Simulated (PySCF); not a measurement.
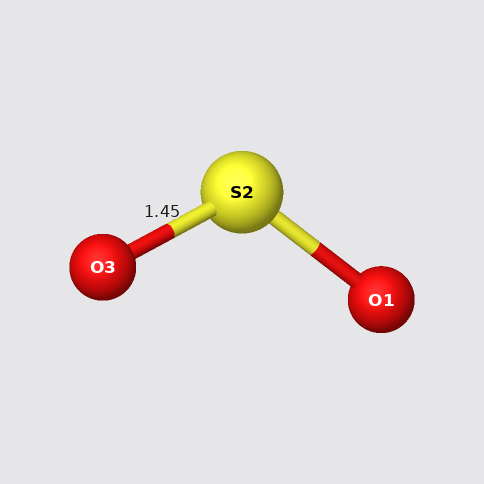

Bond lengths are marked in Å; every bond is drawn as one stick. The computed structure is the end point of a PBE0-D3(BJ)/def2-SVP optimisation. No frequency run is at hand to confirm it as a minimum.

Which of the marked bonds are single, double, triple or aromatic?

Answer. S2–O3 double.

Give the structure as SMILES.

Answer. O=S=O

The PBE0-D3(BJ)/def2-SVP geometry optimisation behind this (3 atoms in its input) needed 3.5 s on one thread (processor not recorded).
